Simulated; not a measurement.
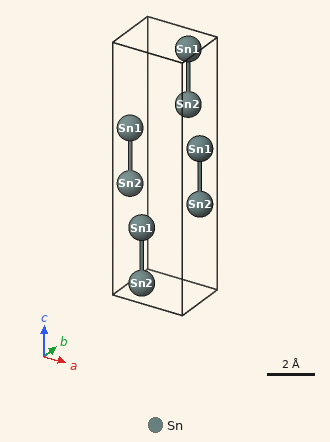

Figure 1. The structure (ball-and-stick view of the cell 3 times as large as that of the calculation, set on its symmetry axes, seen slightly off an axis; atoms are numbered from 1 in the order of the input). Near neighbours in the crystal (not all of them lie inside the picture): Sn has 1 Sn at 2.49 Å.

**Run report: Sn, single-point calculation**

System: Sn (R-3m, 2 atoms in the cell).
Method: DFT, PBEsol, plane waves, PAW, no spin polarisation.

The structure was built on a prototype by a generator; it need not be a known phase. Figures and captions count atoms from 1; the log counts them from 0 in places.

### The input
```yaml
crystal:
  lattice:
    - [0.0, 3.2710663102, 3.2710663102]
    - [3.2710663102, 0.0, 3.2710663102]
    - [3.2710663102, 3.2710663102, 0.0]
  atoms:
    - { symbol: Sn, position: [-0.17, -0.11, -0.11] }
    - { symbol: Sn, position: [0.17, 0.11, 0.11] }
kpoints:
  mp_grid: { grid: [8, 8, 8] }
scf:
  occupations: { method: fermi_dirac, width: 0.05 }
  algorithm: density_mixing
hamiltonian:
  xc: pbesol
  pseudopotentials: { kind: paw }
output:
  forces: true
  stress: true
  eigenvalues: true
  efg: { contact_densities: true }
  populations: true
  write_density: true
  write_potential: true
  elf: true
  volumetric_format: npy
basis:
  ecutwfc: "200 eV"
```

Hardware: 1 thread of Arm Neoverse V1, 24 GiB of memory available, shared host.

Launched with:
```bash
dft run input.yaml --threads 1 --pin off --max-ram 2048MiB --backend cpu --events-out ev --progress --plain --runs-dir out
```

### Log
```
Warning: basis.ecutwfc = 200 eV is below the records' recommended 420 eV, and the density's cutoff is lower with it unless basis.ecutrho_ratio is high enough to keep the records' density cutoff: compare with a run at a higher cutoff
Sn: output.efg is read without spin–orbit coupling, which moves field gradients at and beside such atoms by some per cent and up to a factor of two; PAW files take it under magnetization.noncollinear and magnetization.spin_orbit
Engine: dft, aarch64-unknown-linux-gnu
Pseudopotentials: kind: paw
Pseudopotential: Sn, paw, valence charge 14, recommended cutoff 420 eV (normal), Sn.paw
Functional definition: PBEsol
  exchange = pbesol_x
  correlation = pbesol_c
Crystal: 2 atoms, lattice volume = 70.000 Å³
Basis set: ecut = 200 eV, 459 PW (Γ), exchange–correlation on 48×48×48 points (8 copies of the dense FFT grid, shifted against one another)
Bands: 18, of which v1, the nominal top of the filled ones, is band 14 counted from 1 (13 counted from 0)
Symmetry: 12 space group operations
Space group: R-3m (ITA 166), of the structure as read, at distance tolerance 4.1e-5 Å
k-points: 65 of 512
Non-local potential: Sn, projectors of the file, l = 0: 2, l = 1: 2, l = 2: 2, l = 3: 2
PAW form: soft (Blöchl's): semilocal exchange-correlation on the pseudo side does not see the compensation charge
PAW frozen core: Sn, regenerated for the run's functional, and the local potential with it (the file was generated under x = pbe(κ = 0.804, μ = 0.2195149727645171), c = pbe(β = 0.06672455060314922))
PAW one-centre angular grid: Sn, 590 points (default); XC on 64 Gauss nodes
Initial density: superposition of atomic densities (neutral atoms: chi_scale 0, normalization atom), corrected by the library's trained network
Initial wavefunctions: pseudopotential atomic-orbital guess
Functional: x = pbesol(κ = 0.804, μ = 0.12345679012345678), c = pbesol(β = 0.046)
SCF iter   1: F=—  HF=-11889.337133 eV  |F-HF|=—  |Δ(HF+E_count)|=         —  Δρ=4.86e-2  dr2=7.86e-1  ethr=1.77e-3  ⟨swp⟩=6.0  Hψ=5686  notcnv=0
preconditioner: auto → none  [insulator: Δε(μ)=0.176 eV  Ē_g=19.838 eV  σ=0.050 eV  W_gap=0.64  n_scr=14 (ndim 8)  ℏωp=23.5 eV  f_vac=0.091  D(μ)=0.21/eV (n_scr^D=0)  ε∞_Penn≈2.4]
SCF iter   2: F=—  HF=-11888.703681 eV  |F-HF|=—  |Δ(HF+E_count)|=   6.33e-1  Δρ=1.29e-2  dr2=3.93e-2  ethr=1.77e-3  ⟨swp⟩=2.6  Hψ=2903  notcnv=0
SCF iter   3: F=—  HF=-11888.684762 eV  |F-HF|=—  |Δ(HF+E_count)|=   1.89e-2  Δρ=3.76e-3  dr2=3.94e-3  ethr=1.40e-4  ⟨swp⟩=2.0  Hψ=2342  notcnv=0
SCF iter   4: F=—  HF=-11888.684615 eV  |F-HF|=—  |Δ(HF+E_count)|=   1.47e-4  Δρ=3.42e-4  dr2=8.76e-5  ethr=1.41e-5  ⟨swp⟩=2.0  Hψ=1457  notcnv=0
SCF iter   5: F=—  HF=-11888.684624 eV  |F-HF|=—  |Δ(HF+E_count)|=   8.39e-6  Δρ=1.51e-4  dr2=2.91e-5  ethr=3.13e-7  ⟨swp⟩=2.0  Hψ=2081  notcnv=0
SCF iter   6: F=—  HF=-11888.684612 eV  |F-HF|=—  |Δ(HF+E_count)|=   1.13e-5  Δρ=1.78e-5  dr2=1.69e-7  ethr=1.04e-7  ⟨swp⟩=2.0  Hψ=2081  notcnv=0
SCF iter   7: F=-11888.684612 eV  HF=-11888.684612 eV  |F-HF|=3.73e-10  |Δ(HF+E_count)|=   2.96e-8  Δρ=2.54e-6  dr2=3.61e-9  ethr=3.57e-10  ⟨swp⟩=9.1  Hψ=7589  notcnv=0
SCF 1 converged in 7 iterations: F = -11888.684612 eV  dr2 = 3.61e-9
  greatest PAW one-centre occupation: 1.032 electrons in one spin orbital (limit 2), on the Sn atom at site 1 (counted from 0), in its partial waves of l = 2
```

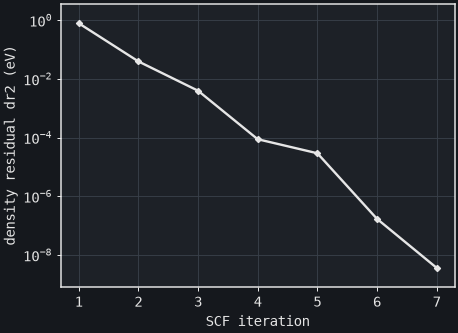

Figure 2. Convergence of the self-consistent field: density residual dr2 against the SCF iteration. The residual falls at every step.

```
SCF converged after 7 iterations
Free energy (F): -11888.684612 eV
Harris-Foulkes:  -11888.684612 eV  (|F-HF|=3.73e-10)
Internal energy: -11888.682533 eV  (E = F + TS)
E sigma→0 (E₀):  -11888.683573 eV
Entropy (-TS):   -0.002080 eV (-1.040 meV/atom)
Fermi energy:    7.553932 eV
--- Per-component energies (eV) ---
  E_band       = -279.790678
  E_kinetic    = 415.936474
  E_local      = -2351.115823  (includes V_loc(G=0)·N_el)
  E_nonlocal   = -80.844186
  E_hartree    = 1324.214507
  E_xc         = -765.845886
  E_vxc        = -202.374489  (∫ρ·V_xc dr)
  E_paw        = -8121.238597  (= ΣΔE_a)
  E_vpaw       = -709.821867  (= ΣTr[D̂ρ^β])
  E_aug_tail   = 0.000071  (compensation charges beyond the density's cutoff)
  E_ewald      = -2310.358772
  E_core_change = 0.569680  (= ΣΔE_core)
  E_smearing   = -0.002080  (= −TS)
  E_closure    = 0.000000  (closes the sum)
  Σ components = -11888.684612   (vs F -11888.684612, Δ=0.00e0)
--- Forces (eV/Å), atoms counted from 1 ---
  atom   1  Sn    -2.49277707     2.49277707     2.49277707
  atom   2  Sn     2.49277707    -2.49277707    -2.49277707
  max |Σ_I F_I| component: 4.44e-16 eV/Å
--- Stress (GPa, compression-positive) ---
        2.260404      -6.560274      -6.560274
       -6.560274       2.260404       6.560274
       -6.560274       6.560274       2.260404
  P = ⅓ Tr σ = 2.2604 GPa (22.604 kbar)
--- PAW observables at the nuclei: V_zz in 10²¹ V/m², potentials from the cell's mean, atoms counted from 1 ---
  atom   1  Sn V_zz =   -11.273466   η = 0.0000   by run symmetry: allowed
            electrostatic potential = -8165.110473 V   contact ρ = 1234626.880049 e/Å³
  atom   2  Sn V_zz =   -11.273466   η = 0.0000   by run symmetry: allowed
            electrostatic potential = -8165.110473 V   contact ρ = 1234626.880049 e/Å³
--- Band table (eV; the first three rows and the last of 65) ---
  k-point 0: bands = ["-15.5602", "-15.3143", "-15.3143", "-15.2371", "-15.2371", "-14.8770", "-14.8674", "-14.8674", "-14.8473", "-14.8473", "-3.3134", "6.2646", "6.4427", "8.2552", "8.2552", "8.9634", "8.9634", "10.7004"]
  k-point 1: bands = ["-15.4675", "-15.3252", "-15.2631", "-15.2244", "-15.2033", "-14.9416", "-14.9079", "-14.8828", "-14.8351", "-14.8209", "-3.1742", "5.1025", "6.5354", "7.7669", "7.8869", "9.3269", "9.9992", "11.0344"]
  k-point 2: bands = ["-15.5361", "-15.2965", "-15.2916", "-15.2863", "-15.2179", "-14.9869", "-14.9450", "-14.9091", "-14.8510", "-14.8202", "-2.7947", "3.4713", "6.2115", "7.2900", "7.4363", "9.5863", "11.2505", "11.9497"]
  k-point 64: bands = ["-15.6529", "-15.4375", "-15.4375", "-15.2021", "-15.2021", "-15.0804", "-15.0804", "-14.9575", "-14.6939", "-14.6939", "-1.0090", "-0.3325", "6.4026", "6.4026", "7.8846", "10.9031", "10.9031", "13.2204"]
--- Löwdin populations: 2 sites ---
  site symbol       q [e]
     0     Sn     13.9525
     1     Sn     13.9525
  spilling = 0.003390 (of n_electrons = 28.000000)
```

### File populations.tsv
```
# site	symbol	l	j	q
# orbitals = lowdin
# n_electrons = 28.000000
# spilling = 0.003390
0	Sn	0_5S	-	1.437760
0	Sn	1_5P	-	2.542730
0	Sn	2_4D	-	9.972045
1	Sn	0_5S	-	1.437760
1	Sn	1_5P	-	2.542730
1	Sn	2_4D	-	9.972045
```

### File rho_z.tsv
```
# z_ang	rho[e/angstrom^3]
# format = dft-planar-average/11
# lattice	0.000000000	3.271066310	3.271066310
# lattice	3.271066310	0.000000000	3.271066310
# lattice	3.271066310	3.271066310	0.000000000
# sites	2
# site	50	-0.719634588	-0.915898567	-0.915898567
# site	50	0.719634588	0.915898567	0.915898567
0.000000	7.673551e-1
0.192749	7.948980e-1
0.385499	8.310934e-1
0.578248	7.922371e-1
0.770998	6.532146e-1
0.963747	4.674702e-1
1.156497	3.038120e-1
1.349246	1.919516e-1
1.541995	1.259561e-1
1.734745	9.018210e-2
1.927494	7.192390e-2
2.120244	6.326092e-2
2.312993	6.064487e-2
2.505743	6.326092e-2
2.698492	7.192390e-2
2.891241	9.018210e-2
3.083991	1.259561e-1
3.276740	1.919516e-1
3.469490	3.038120e-1
3.662239	4.674702e-1
3.854989	6.532146e-1
4.047738	7.922371e-1
4.240487	8.310934e-1
4.433237	7.948980e-1
```

### File v_z.tsv
```
# z_ang	v_es[eV]	v_tot[eV]
# format = dft-planar-average/11
# xc	pbesol
# density_cutoff_ev	800
# datasets	Sn=:simpson_from_first_knot:soft:shift=-491537
# lattice	0.000000000	3.271066310	3.271066310
# lattice	3.271066310	0.000000000	3.271066310
# lattice	3.271066310	3.271066310	0.000000000
# sites	2
# site	50	-0.719634588	-0.915898567	-0.915898567
# site	50	0.719634588	0.915898567	0.915898567
0.000000	2.778164e0	-9.525288e0
0.192749	3.140005e0	-9.083487e0
0.385499	4.046655e0	-7.921825e0
0.578248	5.041685e0	-6.458772e0
0.770998	5.642595e0	-5.153550e0
0.963747	5.786610e0	-4.116005e0
1.156497	5.959084e0	-2.981286e0
1.349246	6.581038e0	-1.459060e0
1.541995	7.661826e0	3.680596e-1
1.734745	8.832150e0	2.084573e0
1.927494	9.657112e0	3.259128e0
2.120244	1.008383e1	3.876586e0
2.312993	1.022204e1	4.076015e0
2.505743	1.008383e1	3.876586e0
2.698492	9.657112e0	3.259128e0
2.891241	8.832150e0	2.084573e0
3.083991	7.661826e0	3.680596e-1
3.276740	6.581038e0	-1.459060e0
3.469490	5.959084e0	-2.981286e0
3.662239	5.786610e0	-4.116005e0
3.854989	5.642595e0	-5.153550e0
4.047738	5.041685e0	-6.458772e0
4.240487	4.046655e0	-7.921825e0
4.433237	3.140005e0	-9.083487e0
```

### Summary

| quantity | value |
| --- | --- |
| outcome | converged |
| space group (tolerance 0.01 Å) | R-3m (166) |
| electrons treated | 28 |
| free energy | −11888.6846 eV |
| Fermi energy | 7.554 eV |
| pressure | 2.26 GPa |
| largest force (length of the vector) | 4.318 eV/Å |
| wall time | 3.4 s |
| peak memory | 0.34 GiB |

Settings chosen away from the usual ones: scf.algorithm = "density_mixing", basis.ecutwfc = "200 eV". These settings are looser than, or depart from, a standard set-up, so the numbers are not reference values for this system. Warnings of the run: the cutoff is below the recommended one; the field gradients leave out spin–orbit coupling.
